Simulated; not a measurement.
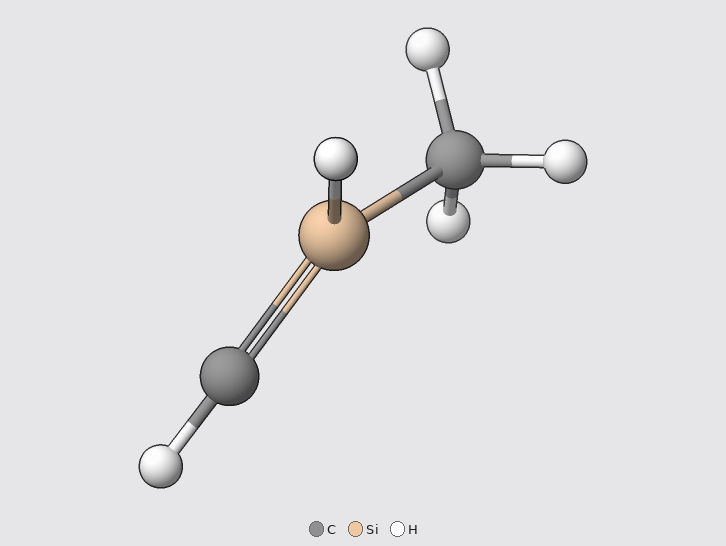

Charge 0, doublet. The geometry was computed by an optimisation with PBE0-D4/def2-TZVP. No frequency run is at hand to confirm it as a minimum. Properties computed with UKS PBE0-D4/def2-TZVPP.

> What is the ⟨S²⟩ of the determinant?

0.774.

> What is the HOMO energy (Kohn–Sham orbital)?

−6.16 eV.

> What is the dispersion correction?

−10.8 kJ/mol.

Cost: a run of the PBE0-D4/def2-TZVPP calculation behind this (8 atoms in its input) took 11 s of wall time on 2 threads of Intel Xeon Platinum 8259CL. The host was shared, and the program was a development build.
